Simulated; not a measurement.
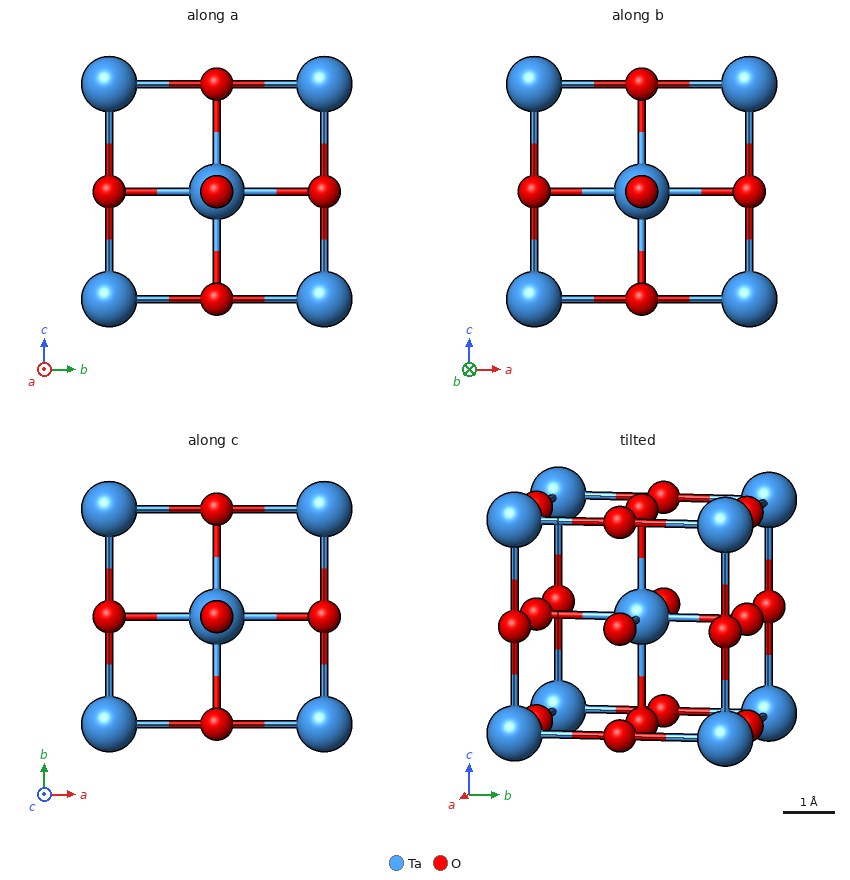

We look at a ball-and-stick model of the crystal along the a axis, along the b axis, along the c axis and slightly off an axis. Lines trace the edges of the conventional unit cell.

Lattice parameters: a = 4.2747 Å, b = 4.2747 Å, c = 4.2747 Å, α = 90.000°, β = 90.000°, γ = 90.000°.

Question: Transcribe the picture into a CIF with its space group and independent sites.

Answer:
```cif
data_structure
_symmetry_space_group_name_H-M 'I m -3 m'
_symmetry_Int_Tables_number 229
_cell_length_a 4.2747
_cell_length_b 4.2747
_cell_length_c 4.2747
_cell_angle_alpha 90.000
_cell_angle_beta 90.000
_cell_angle_gamma 90.000
_cell_volume 78.11
loop_
_atom_site_label
_atom_site_type_symbol
_atom_site_symmetry_multiplicity
_atom_site_Wyckoff_symbol
_atom_site_fract_x
_atom_site_fract_y
_atom_site_fract_z
_atom_site_occupancy
Ta1 Ta 2 a 0.0000 0.0000 0.0000 1
O1 O 6 b 0.5000 0.0000 0.0000 1
```

It goes back to a random cell made by a generator, so it need not be a real form of the compound. Earlier steps of the study, as a rule a relaxation of our own, may have changed the cell and positions, so they can lie some per cent off the listed ones. It was the input of a calculation with the program.

Cost: the PBE single point behind this (8 atoms in its input) took 33 s of wall time on one thread of Arm Neoverse V1, with a peak memory of 0.44 GiB. The command was `dft run input.yaml --threads 1 --pin off --max-ram 2560MiB --backend cpu --events-out ev --progress --plain --runs-dir out`. The host was shared, so the time is rough. The program was a development build.
